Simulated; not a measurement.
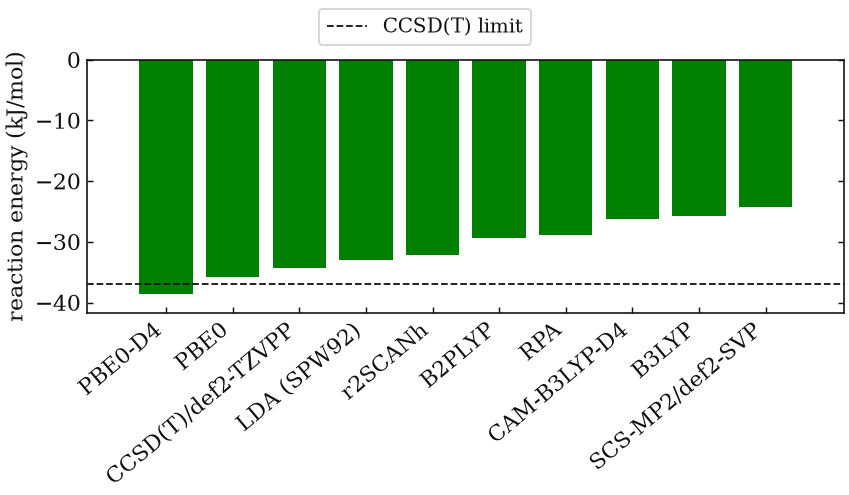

Electronic reaction energy of SnSiH₄F₂ ([F][SnH]([F])[SiH3]) + HCl (Cl) → SnSiH₄ClF ([F][SnH]([SiH3])[Cl]) + HF (F) (SMILES in brackets) at several levels (functionals in def2-TZVPP unless a basis is named), isolated molecules at PBE0-D4 triple-zeta geometries, minima by their frequencies, no zero-point or thermal terms. The line is frozen-core CCSD(T) at the basis limit (MP2 extrapolated from triple and quadruple zeta, plus CCSD(T) less MP2 in a smaller set). B2PLYP and RPA hold a correlation term that converges slowly with the basis, so part of the distance to the limit is basis error. No dispersion term is added to PBE0, r2SCANh, B2PLYP and B3LYP. The distance of CCSD(T)/def2-TZVPP and SCS-MP2/def2-SVP to the limit includes basis error. Core potentials past Kr.

What range do the values span, the line included?

Answer. From −38.7 kJ/mol (PBE0-D4) to −24.2 kJ/mol (SCS-MP2/def2-SVP).

Give the values.

Answer.
| level | kJ/mol | less CCSD(T) limit |
| --- | --- | --- |
| PBE0-D4 | −38.7 | −1.8 |
| PBE0 | −35.7 | 1.1 |
| CCSD(T)/def2-TZVPP | −34.3 | 2.6 |
| LDA (SPW92) | −33.0 | 3.9 |
| r2SCANh | −32.2 | 4.7 |
| B2PLYP | −29.4 | 7.5 |
| RPA | −28.8 | 8.1 |
| CAM-B3LYP-D4 | −26.3 | 10.6 |
| B3LYP | −25.8 | 11.1 |
| SCS-MP2/def2-SVP | −24.2 | 12.6 |
| CCSD(T) limit | −36.9 | 0.0 |

Known limits of this run: outer-core shells are correlated without core-valence functions, which makes the correlated values less sure; spin-orbit coupling is left out, and with Sn it can shift these values.
